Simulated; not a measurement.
# Band structures of MgCl₂, CaCl₂ and SrCl₂

MgCl₂, CaCl₂ and SrCl₂ in single layers of one structure, each computed with PBE. They differ in one element alone, Mg, Ca and Sr, which stand in one column of the periodic table. Each panel has its zero at its own valence-band top.

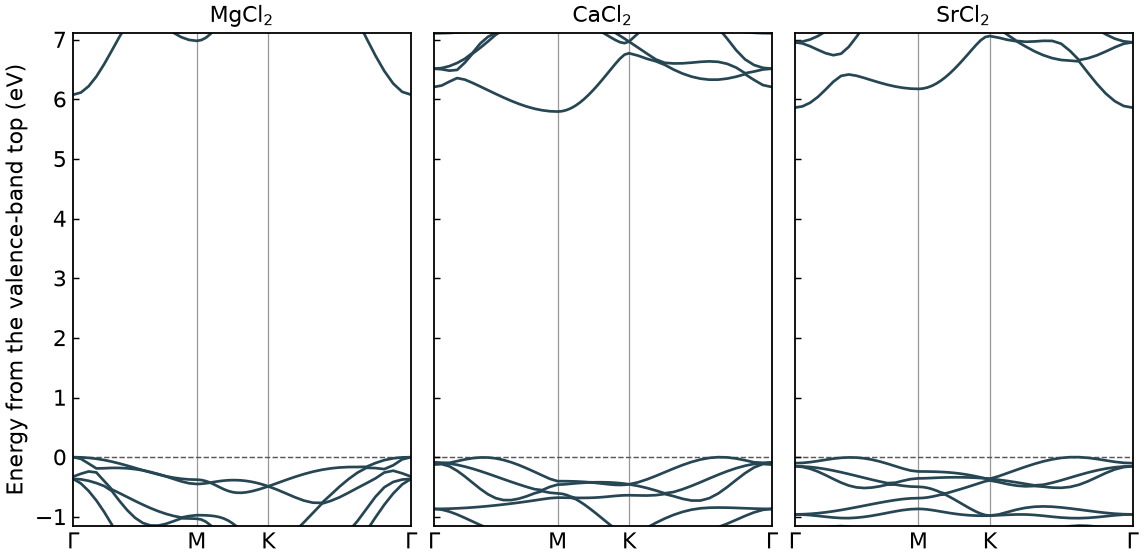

| compound | a (Å) | gap on the path (eV) | kind | valence top | conduction bottom |
| --- | --- | --- | --- | --- | --- |
| MgCl₂ | 3.62 | 6.08 | direct | Γ | Γ |
| CaCl₂ | 4.07 | 5.79 | indirect | between Γ and K (about 37 % of the way from Γ) | M |
| SrCl₂ | 4.40 | 5.86 | indirect | between Γ and K (about 37 % of the way from Γ) | Γ |

The gap doesn't follow the column: MgCl₂ has 6.08 eV, CaCl₂ has 5.79 eV and SrCl₂ has 5.86 eV. MgCl₂ is direct, CaCl₂ is indirect and SrCl₂ is indirect.

Run times and hardware (SCF, bands and DOS, PBE-D3(BJ), 3 atoms, cutoff 420 eV), on shared hosts:

| formula | k-mesh | hardware | wall time |
| --- | --- | --- | --- |
| MgCl2 | 18×18×1 | 2 threads of Arm Neoverse V2 | 10 s |
| CaCl2 | 12×12×1 | 2 threads of Arm Neoverse V1 | 18 s |
| SrCl2 | 12×12×1 | 2 threads of Intel Xeon 6975P-C (Granite Rapids) | 6.8 s |
